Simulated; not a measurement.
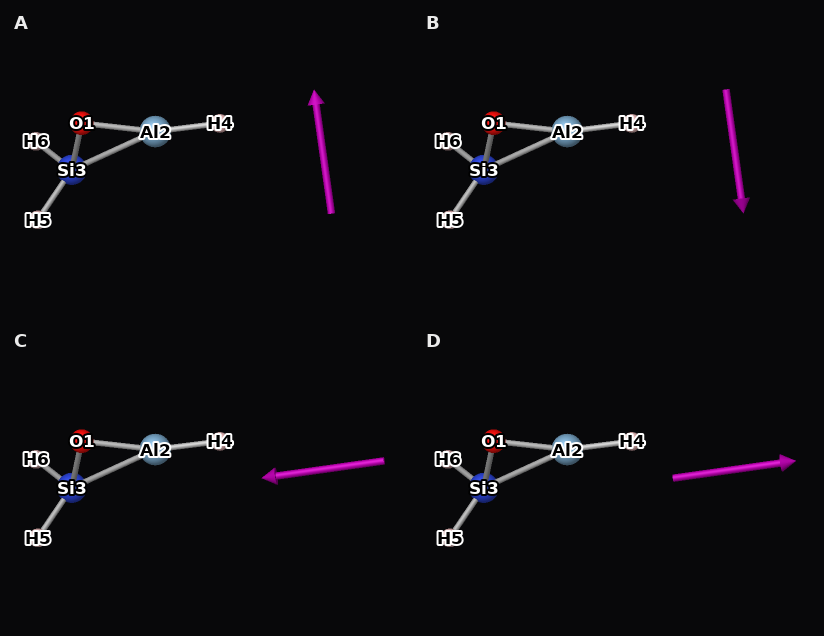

The same molecule four times, each with an arrow. Geometry: atoms displaced at random (about 0.07 Å) from a stationary point of GFN2-xTB. Properties computed with RHF-CCSD(T), frozen core/def2-TZVPP.

### Which arrow points along the dipole moment, from the negative to the positive end?

D. The dipole moment is 2.38 D; it points from the side of H5, H6 to the side of H4 (the outermost atoms at the two ends).

Run time: the CCSD(T)/def2-TZVPP run behind this (6 atoms in its input) took 29 s on 4 threads (processor not recorded). The program was a development build.
